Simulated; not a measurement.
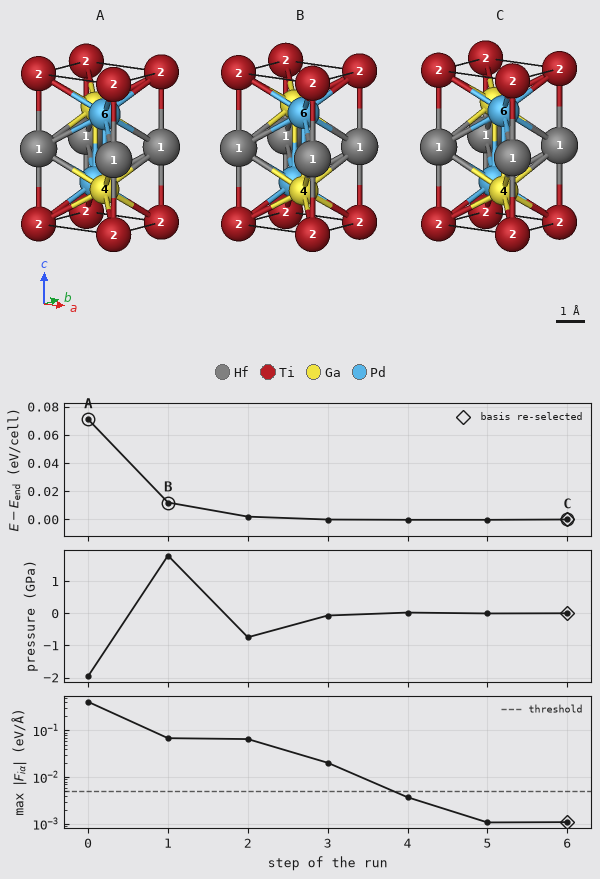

Frames of a relaxation of a crystal of HfTiGa2Pd2 (a generated structure, set up in P-3m1), marked on the history of the run. Style: ball-and-stick. Shown: the cell of the calculation, slightly off an axis.

Theory: DFT PBEsol, scalar-relativistic, plane waves, PAW. Set-up: plane-wave cutoff 420 eV; k-point mesh 12 × 12 × 8; occupations gaussian; smearing width 0.1 eV; no spin polarisation; cell and atoms relaxed; force threshold 0.005 eV/Å; at most 80 steps.

**Describe the path.**

The largest moves relative to the cell, 0.080 Å, are those of Ga atoms. By element the largest moves are Ga 0.080 Å, Pd 0.020 Å. Hf and Ti stay in place. The drawn cell changes as follows: a = b 4.472 → 4.403 Å (−1.5 %), c 5.459 → 5.582 Å (+2.3 %); the volume changes by −0.9 %. Some distances before and after: Ga–Pd 2.729 → 2.891 Å, Hf–Ti 2.729 → 2.791 Å, Ga–Ti 2.920 → 2.862 Å, Ga–Pd 2.582 → 2.543 Å. The space group stays P-3m1 (No. 164). Over 5 accepted moves (6 points after the start) the energy falls by 71.1 meV per cell of the calculation. The largest force component goes from 0.41 to 0.0011 eV/Å. The pressure goes from −1.96 to 0.00 GPa. At 1 point the geometry stayed and the basis and grid were re-selected for the new cell (energy shift of 0.2 meV per cell of the calculation at most each time). Cost: 3.1 min on 2 threads of Arm Neoverse V1, on a shared host, peak memory 0.84 GiB. From step 0 to 1: Ga atoms move most (0.06 Å), volume −2.2 %, energy −59.0 meV per cell of the calculation. From step 1 to 6: Ga atoms move most (0.02 Å), volume +1.4 %, energy −12.1 meV per cell of the calculation.
